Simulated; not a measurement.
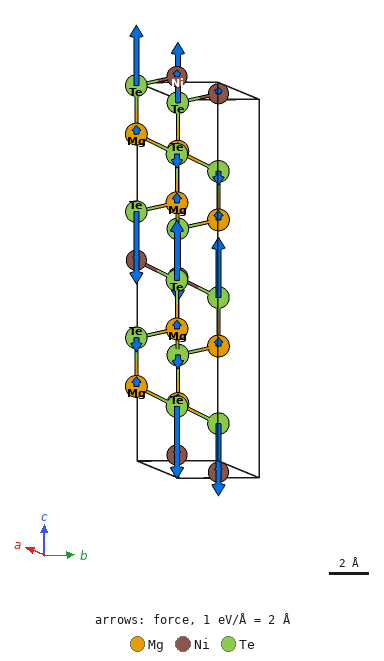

Starting geometry of a crystal of Mg$_{2}$NiTe$_{3}$ (a generated structure, set up in P6_3mc) (coarse preliminary run) with the computed forces as blue arrows. Style: ball-and-stick. Shown: the cell of the calculation, repeated 2 × 1 × 1 with one cell outlined, from a free direction.

Method: DFT PBE, scalar-relativistic, plane waves, PAW. Settings: plane-wave cutoff 420 eV; k-point mesh 6 × 6 × 1; occupations gaussian; smearing width 0.1 eV; collinear spin; cell and atoms relaxed; force threshold 0.04 eV/Å; at most 70 steps.

Is this structure relaxed? If not, where do the atoms go?

It isn't relaxed: the largest force vector, on Te atoms, is 1.94 eV/Å. The atoms end up moving mostly along the starting forces (cosine between the two patterns 0.88). Over 3 accepted moves (4 points after the start) the energy falls by 3.732 eV per cell of the calculation. The largest force component goes from 1.9 to 0.038 eV/Å. The pressure goes from 14.82 to 0.32 GPa. The SCF was repeated once at an unchanged geometry on a basis and grid sized afresh for the cell, which shifted the energy by 18.7 meV per cell of the calculation at most. The largest moves relative to the cell, 0.30 Å, are those of Te atoms. By element the largest moves are Te 0.30 Å, Mg 0.21 Å, Ni 0.06 Å. Cell: a = b 4.124 → 4.413 Å (+7.0 %), c 20.063 → 21.764 Å (+8.5 %). Volume +24.2 %. Some distances before and after: Mg–Te 2.502 → 2.768 Å, Mg–Te 2.575 → 2.832 Å, Mg–Te 2.575 → 2.798 Å, Ni–Te 2.502 → 2.602 Å. Bond angles that change, for instance: Te–Ni–Te 107.9° → 101.7°, Mg–Te–Ni 107.9° → 101.7°, Mg–Te–Mg 111.0° → 105.7°. The space group stays P6_3mc (No. 186).

The PBE cell relaxation behind this (12 atoms in its input) took 2.4 min of wall time on 4 threads of Intel Xeon at 2.7 GHz, with a peak memory of 1.3 GiB. Launch command: `dft run input.yaml --threads 4 --pin off --max-ram 8192MiB --backend cpu --events-out ev --progress --plain --runs-dir out`. The host was shared, and the program was a development build.
